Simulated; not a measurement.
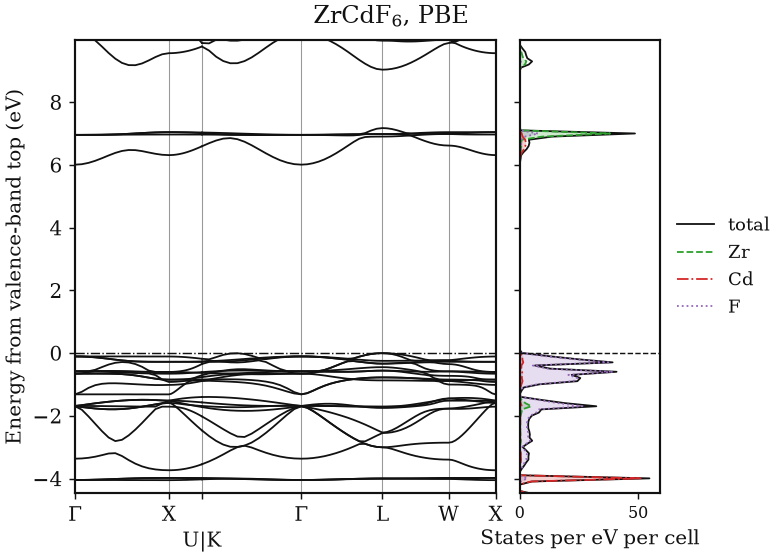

Band structure and density of states. Energies are counted from the top of the valence band. The partial curves are projected on Löwdin-orthogonalised atomic shells.

> What lattice type does the k path imply?

A face-centred cubic lattice: the path Γ–X–U|K–Γ–L–W–X runs through the special points of its Brillouin zone.

Calculation on ZrCdF₆, space group Fm-3m (No. 225), 8 atoms in the cell; a = 6.05 Å, b = 6.05 Å, c = 6.05 Å, α = 60.00°, β = 60.00°, γ = 60.00°.

Computed with an electronic-structure code: DFT PBE, scalar-relativistic, plane waves, PAW, no spin polarisation, 6×6×6 k mesh, 420 eV cutoff, Gaussian smearing of 0.02 eV.

> Is there a gap? Give its size, its kind and where the band edges lie.

The material is gapped. The gap along this path is 6.01 eV and indirect, from the valence-band top at L to the conduction-band bottom at Γ; the smallest direct gap is 6.12 eV, at Γ.

The structure is an invented one, so it need not be a known or stable phase.

The PBE single point behind this (8 atoms in its input) needed 25 s on 4 threads of Arm Neoverse V1, with a peak memory of 0.75 GiB. The host was shared with other jobs. The program was a development build.
